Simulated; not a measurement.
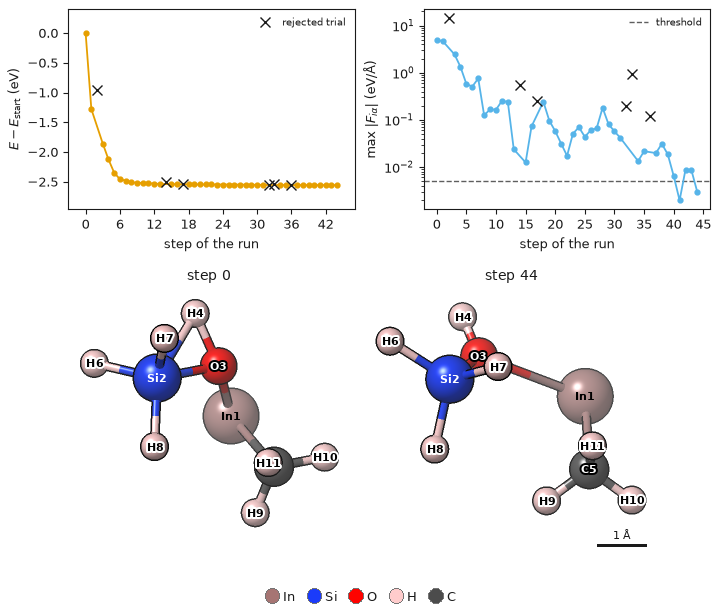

First and last geometry of a relaxation of CH7InOSi (started from a transition state, displaced along its imaginary mode), with the history of the run. A ball-and-stick model, seen from a free direction.

Method: RKS PBE0-D4/def2-TZVP. Set-up: force threshold 0.005 eV/Å; at most 200 steps.

Q: Read the history and describe the run.

A: It converged. After 38 accepted moves (44 points after the start) the energy has fallen by 2.556 eV. The largest force component goes from 5 to 0.0029 eV/Å. The line search rejected the trial steps at points 2, 14, 17, 32, 33, 36 of the run, counted from 0. The forces were under the threshold at step 41 (counted from 0), but the run went on from there. The atom that moves furthest after the best rigid fit is In1 (1.22 Å). Largest moves by element: In 1.22 Å, H 1.11 Å, O 0.97 Å, C 0.28 Å, Si 0.21 Å. Some distances before and after: Si2–H4 1.807 → 2.274 Å, In1–O3 2.328 → 2.674 Å, In1–C5 2.515 → 2.251 Å, O3–H4 1.193 → 0.959 Å. Among the angles between lasting bonds that change: Si2–O3–H4 77.2° → 117.3°, In1–C5–H11 139.5° → 112.1°, In1–C5–H9 88.1° → 111.8°. Among other motions, groups turn about In1–C5 by about 75°. The run took 88 s on 8 threads of Arm Neoverse V1, on a shared host.

```tsv
step	E − E(0), eV	largest force component, eV/Å	note
0	0.0000	4.9547	
1	-1.2783	4.7035	
2	-0.9540	14.6433	rejected
3	-1.8570	2.4582	
4	-2.1244	1.3388	
5	-2.3478	0.5809	
6	-2.4559	0.5105	
7	-2.4801	0.7578	
8	-2.5090	0.1252	
9	-2.5150	0.1676	
10	-2.5196	0.1646	
12	-2.5294	0.2416	
14	-2.4977	0.5422	rejected
15	-2.5392	0.0125	
17	-2.5404	0.2527	rejected
19	-2.5441	0.0966	
21	-2.5447	0.0314	
23	-2.5452	0.0513	
24	-2.5454	0.0698	
26	-2.5469	0.0602	
28	-2.5480	0.1811	
30	-2.5508	0.0571	
31	-2.5530	0.0415	
33	-2.5346	0.9533	rejected
35	-2.5548	0.0217	
37	-2.5553	0.0198	
39	-2.5555	0.0187	
40	-2.5556	0.0065	
42	-2.5556	0.0089	
44	-2.5556	0.0029
```
